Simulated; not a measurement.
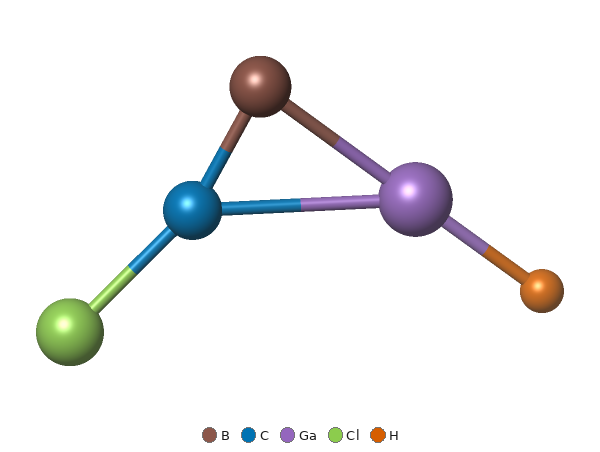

The geometry was computed by an optimisation with PBE0-D4/def2-TZVP. No frequency run is at hand to confirm it as a minimum. Method: RKS PBE0-D4/def2-TZVPP.

Computed properties:

The species is CHBClGa.
- HOMO energy (Kohn–Sham orbital): −6.89 eV
- LUMO energy (Kohn–Sham orbital): −1.94 eV
- HOMO–LUMO gap: 4.95 eV

Time and hardware: the PBE0-D4/def2-TZVPP run behind this (5 atoms in its input) needed 2.8 s of wall time on 2 threads of Arm Neoverse V1. The host was shared, and the program was a development build.
